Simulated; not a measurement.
```xyz
8
charge 0, multiplicity 1
F    -1.0811    1.5630   -0.7933
C     0.7830    0.8925   -0.2570
Si    0.1932   -0.8315    0.0362
F    -0.2610   -1.0629    1.5498
H     1.0990    1.0543   -1.2972
H    -1.5677    0.8073   -1.0383
H    -1.0424   -1.1387   -0.7655
H     1.2968   -1.7840   -0.2529
```

Work out the structure from the coordinates.

The species is CH4F2Si. Judged by distances it falls into 2 fragments: HF, CH3FSi. The point group is C1. Coordination: 1 C bent; 1 Si tetrahedral.

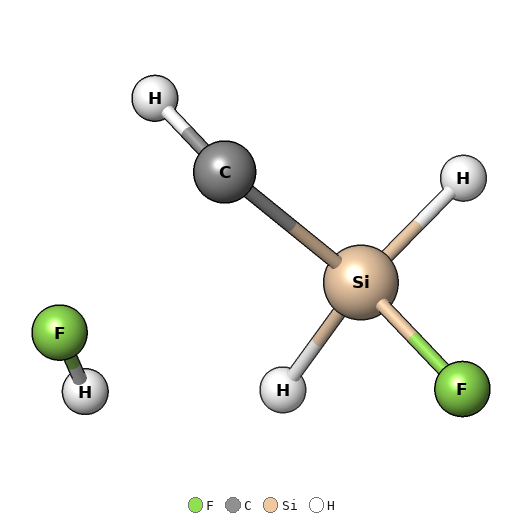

The picture comes from a calculation with the program.

Run time: the r2SCAN-D4/def2-TZVPP run behind this (8 atoms in its input) needed 7 s of wall time on 2 threads of Arm Neoverse N1. The host was shared with other jobs. The program was a development build.
